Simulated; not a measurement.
# CH4FNO2Si: molecular dynamics, part 2 of 2

The plan is to follow the molecule's vibrations and see whether its bonds hold. The start is relaxed first. Runs: 132 steps of 0.25 fs at constant energy, with velocities drawn for 100 K; 217 steps of 0.25 fs under a Langevin thermostat at 1500 K. SMILES of the start: NC1(F)O[SiH2]O1.

UKS B3LYP/STO-3G.

### 8 The output, continued: dynamics from the start

The log, continued, shortened:

```text
md step   109: t =    27.25 fs  T =  1214.6 K  F+E_penalty+E_count = -17058.69417140 eV  E_kin = 1.570011 eV  (31 SCF iters)
[...]
md step   136: t =    34.00 fs  T =  1422.4 K  F+E_penalty+E_count = -17059.15792226 eV  E_kin = 1.838603 eV  (27 SCF iters)
[...]
md step   163: t =    40.75 fs  T =  1337.6 K  F+E_penalty+E_count = -17059.21436698 eV  E_kin = 1.728938 eV  (30 SCF iters)
[...]
md step   190: t =    47.50 fs  T =  1260.5 K  F+E_penalty+E_count = -17058.83702052 eV  E_kin = 1.629300 eV  (30 SCF iters)
[...]
md step   216: t =    54.00 fs  T =   997.5 K  F+E_penalty+E_count = -17058.71082786 eV  E_kin = 1.289428 eV  (31 SCF iters)
[...]
md step   217: t =    54.25 fs  T =  1046.8 K  F+E_penalty+E_count = -17058.71493221 eV  E_kin = 1.353117 eV  (29 SCF iters)
Total energy: -17058.71510459 eV, -626.8962172813 hartree
Atom 0 at     0.023006    -1.752607    -0.501991 Å, force    -4.606815    -0.996385    -2.552699 eV/Å
Atom 1 at    -0.585050    -0.313594    -0.412046 Å, force    -0.517534    -0.669871     3.908712 eV/Å
Atom 2 at    -2.044703    -0.424335    -0.271535 Å, force     2.409770     0.264685    -0.787441 eV/Å
Atom 3 at    -0.117651     0.721033    -1.287667 Å, force     0.277937     2.288437    -2.115325 eV/Å
Atom 4 at     0.536705     1.688969     0.130147 Å, force     2.592159    -0.904035     0.890887 eV/Å
Atom 5 at     0.024201     0.232861     0.829848 Å, force    -1.734885    -1.456725     1.876417 eV/Å
Atom 6 at     0.602938    -1.788724     0.325363 Å, force     1.584651     0.199387     2.321981 eV/Å
Atom 7 at    -0.879962    -2.364961    -0.176471 Å, force     2.192440     1.290449    -0.894408 eV/Å
Atom 8 at     0.270056     2.921697     0.963435 Å, force    -0.723145    -0.543697    -1.374811 eV/Å
Atom 9 at     2.050396     1.558267     0.407762 Å, force    -1.474578     0.527754    -1.273312 eV/Å
Dipole moment:     0.007030     0.419017     0.239489 e Å
```

Run time: 17 min. Hardware: 1 thread of an x86-64 CPU, shared host; peak memory 0.21 GiB.

### 9 Frames and traces

One step in 11; energies are changes from step 0:

| time (fs) | T (K) | potential energy change (meV/atom) |
| --- | --- | --- |
| 0.0 | 1350 | 0.0 |
| 2.8 | 791 | 84.2 |
| 5.5 | 1454 | 50.8 |
| 8.2 | 664 | 168.3 |
| 11.0 | 998 | 138.2 |
| 13.8 | 1122 | 130.7 |
| 16.5 | 1082 | 149.4 |
| 19.2 | 1150 | 146.1 |
| 22.0 | 758 | 201.3 |
| 24.8 | 1080 | 177.4 |
| 27.5 | 1189 | 169.7 |
| 30.2 | 1141 | 159.1 |
| 33.0 | 1462 | 110.0 |
| 35.8 | 1530 | 120.0 |
| 38.5 | 1693 | 91.4 |
| 41.2 | 1217 | 121.4 |
| 44.0 | 1211 | 131.5 |
| 46.8 | 1399 | 142.5 |
| 49.5 | 1019 | 178.6 |
| 52.2 | 1038 | 169.7 |
| 54.2 | 1047 | 161.7 |

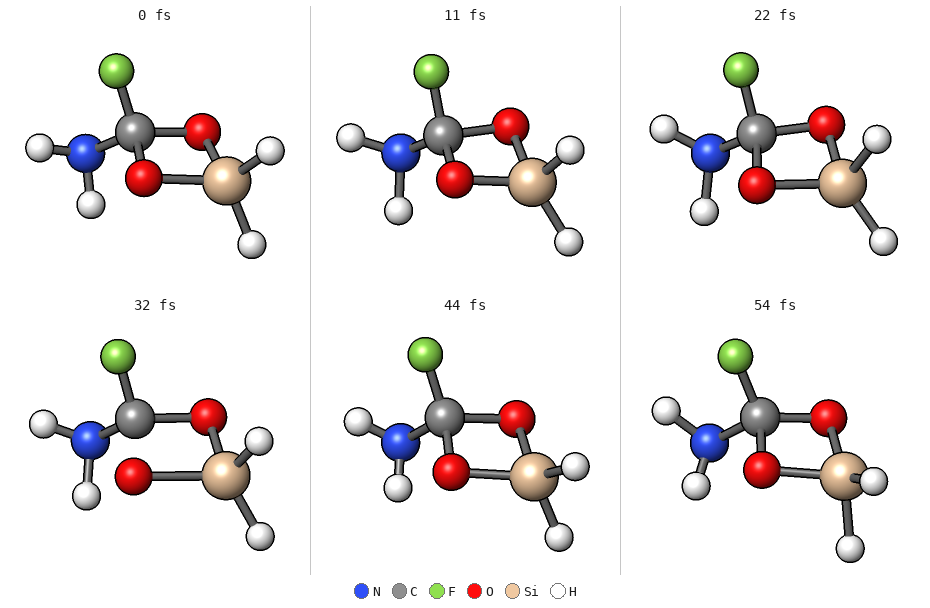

The system at six times, viewed from a chosen angle. Sticks join atoms within a bonding distance in each frame.

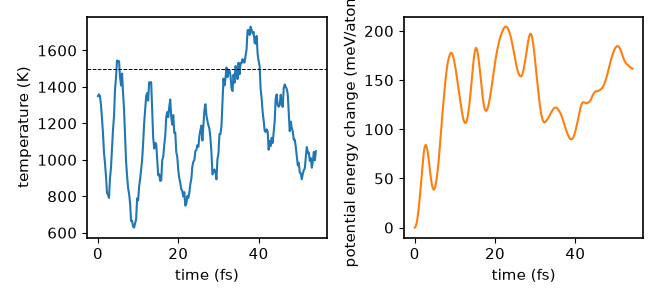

Time series of the run, each on its own scale. The dashed line is the set temperature.

### 10 Positions and forces

Positions (Å) and forces (eV/Å):

```xyz
10
time_fs=6.8 T=1135 dE=1.0778
N    -0.042   -1.751   -0.285    6.040   -4.950    1.173
C    -0.525   -0.467   -0.101   -1.941    3.931   -0.313
F    -1.900   -0.485   -0.248   -1.567   -0.636    0.931
O    -0.132    0.451   -1.173    1.873    1.054   -0.994
Si    0.514    1.511    0.063   -0.535    2.649   -2.280
O    -0.083    0.347    1.064   -0.547   -2.423    2.861
H     1.089   -1.807    0.100   -4.231    0.159   -1.422
H    -0.561   -2.496    0.270    0.064    0.523   -0.058
H    -0.249    2.756    0.148    0.254   -0.077    0.013
H     1.898    1.884    0.059    0.590   -0.229    0.088
10
time_fs=13.5 T=1268 dE=1.2163
N     0.007   -1.748   -0.307   -3.553   -0.519   -1.504
C    -0.527   -0.402   -0.072    0.007   -0.887   -2.212
F    -1.860   -0.447   -0.295   -3.227   -0.975    1.444
O    -0.195    0.522   -1.167    2.299    0.503   -0.892
Si    0.514    1.470    0.068    2.315    4.006   -1.907
O    -0.033    0.310    1.097   -0.349   -2.039    2.725
H     0.903   -1.870    0.063    3.711   -0.561    1.790
H    -0.653   -2.459    0.090    0.197   -0.093    0.085
H    -0.279    2.609    0.137   -0.894    1.649    0.366
H     1.890    2.056    0.068   -0.504   -1.084    0.104
10
time_fs=20.2 T=900 dE=1.7391
N    -0.009   -1.737   -0.333    4.720   -0.749   -0.175
C    -0.520   -0.367   -0.130   -1.205   -1.013    0.330
F    -1.903   -0.428   -0.283   -0.639   -0.686    1.069
O    -0.214    0.648   -1.162    1.007   -2.214   -1.893
Si    0.547    1.478    0.037   -1.129    5.873    3.335
O     0.004    0.245    1.188    0.316    0.481   -2.265
H     1.103   -1.968    0.066   -4.785    1.054   -1.070
H    -0.719   -2.404    0.011   -0.144   -0.757    0.618
H    -0.453    2.669    0.129    1.613   -1.134    0.278
H     1.843    2.156    0.118    0.245   -0.856   -0.226
10
time_fs=27.0 T=1246 dE=1.5874
N     0.008   -1.730   -0.341   -3.791   -0.195   -2.914
C    -0.551   -0.375   -0.205   -0.763    0.710    2.252
F    -1.968   -0.416   -0.248    1.281   -0.385    0.313
O    -0.176    0.708   -1.196    0.391   -3.057   -0.547
Si    0.594    1.555    0.033   -2.746    1.043    4.092
O     0.036    0.171    1.242    0.261    2.337   -5.213
H     0.889   -1.863    0.062    3.428   -0.138    1.824
H    -0.656   -2.461    0.001   -0.039    0.147   -0.027
H    -0.444    2.652    0.096    1.417   -0.220    0.514
H     1.912    2.127    0.111    0.561   -0.243   -0.294
10
time_fs=34.0 T=1422 dE=1.1738
N    -0.028   -1.714   -0.440    3.467   -2.120    1.906
C    -0.625   -0.361   -0.200    1.457    1.436    0.939
F    -2.014   -0.413   -0.252    0.419    0.054    0.351
O    -0.128    0.703   -1.217   -0.255   -1.524    0.957
Si    0.604    1.624    0.066   -0.376   -2.739    1.615
O     0.057    0.161    1.139   -0.289    2.343   -3.214
H     0.985   -1.731    0.249   -4.086    0.184   -2.500
H    -0.643   -2.514    0.003    0.579    1.521   -0.385
H    -0.177    2.773    0.239   -0.654    1.294    0.423
H     2.010    2.046    0.056   -0.261   -0.451   -0.092
10
time_fs=40.8 T=1338 dE=1.1174
N     0.028   -1.713   -0.476   -6.307   -0.675   -2.824
C    -0.674   -0.323   -0.180    3.289   -0.463   -3.248
F    -2.042   -0.433   -0.267   -0.125    0.336    0.680
O    -0.094    0.670   -1.249   -0.722    0.625    1.495
Si    0.589    1.657    0.122   -1.190    0.568   -1.062
O     0.064    0.202    0.955   -0.564    0.860    2.254
H     0.750   -1.611    0.169    3.815   -0.292    3.597
H    -0.669   -2.502   -0.095    1.620    1.601   -0.433
H     0.033    3.059    0.550    0.292   -2.133   -0.578
H     2.023    1.912    0.035   -0.108   -0.428    0.119
10
time_fs=47.5 T=1260 dE=1.4947
N     0.018   -1.734   -0.515    2.067    1.235    2.362
C    -0.618   -0.329   -0.266   -0.188   -0.047   -1.895
F    -2.079   -0.449   -0.277    2.557    0.489    0.334
O    -0.089    0.670   -1.266   -0.589    1.716   -0.514
Si    0.544    1.683    0.159    0.681   -1.699   -3.438
O     0.069    0.250    0.826   -1.490   -2.249    5.295
H     0.793   -1.674    0.374   -2.457   -0.653   -2.686
H    -0.727   -2.400   -0.166   -0.200   -0.384    0.389
H     0.227    2.905    0.744   -1.291    1.493    0.415
H     1.962    1.704    0.191    0.909    0.099   -0.262
10
time_fs=54.2 T=1047 dE=1.6168
N     0.023   -1.753   -0.502   -4.607   -0.996   -2.553
C    -0.585   -0.314   -0.412   -0.517   -0.670    3.909
F    -2.045   -0.424   -0.272    2.410    0.265   -0.787
O    -0.118    0.721   -1.288    0.278    2.288   -2.115
Si    0.537    1.689    0.130    2.592   -0.904    0.891
O     0.024    0.233    0.830   -1.735   -1.457    1.876
H     0.603   -1.789    0.325    1.585    0.199    2.322
H    -0.880   -2.365   -0.176    2.192    1.290   -0.894
H     0.270    2.922    0.963   -0.723   -0.544   -1.375
H     2.050    1.558    0.408   -1.475    0.528   -1.273
```

On run 2: Against a set 1500 K the second half averages 1271 K with a spread of 238 K; 140 meV/atom has gone into potential energy, and a thermostat that acts over some 50 fs has not made it up in 54 fs. The bonds all hold.

### 11 What came out

The summary covers parts 1 to 2.

| quantity | value |
| --- | --- |
| relaxation of the start | 10 moves, 1.356 eV lower |
| run 1: length | 132 steps of 0.25 fs |
| run 1: temperature, first and last step | 100 and 48 K |
| run 1: temperature, second half | mean 53 K, from 43 to 74 K |
| run 1: potential energy, second half | +5 meV/atom from this run's first step |
| run 1: largest change of the total energy | 0.01 meV/atom |
| run 1: bonds formed or broken | 0 |
| run 2: length | 217 steps of 0.25 fs |
| run 2: temperature, first and last step | 1350 and 1047 K |
| run 2: temperature, second half | mean 1271 K, from 893 to 1731 K |
| run 2: potential energy, second half | +140 meV/atom from this run's first step |
| run 2: bonds formed or broken | 0 |

**Reading.** Mean temperatures of the second halves: 53 K, 1271 K. No bond formed or broke in any run. Averages from a run of 54 fs with 10 atoms are rough. The nuclei move classically, without zero-point motion, which matters most for hydrogen. The basis is very small, so the numbers are rough.
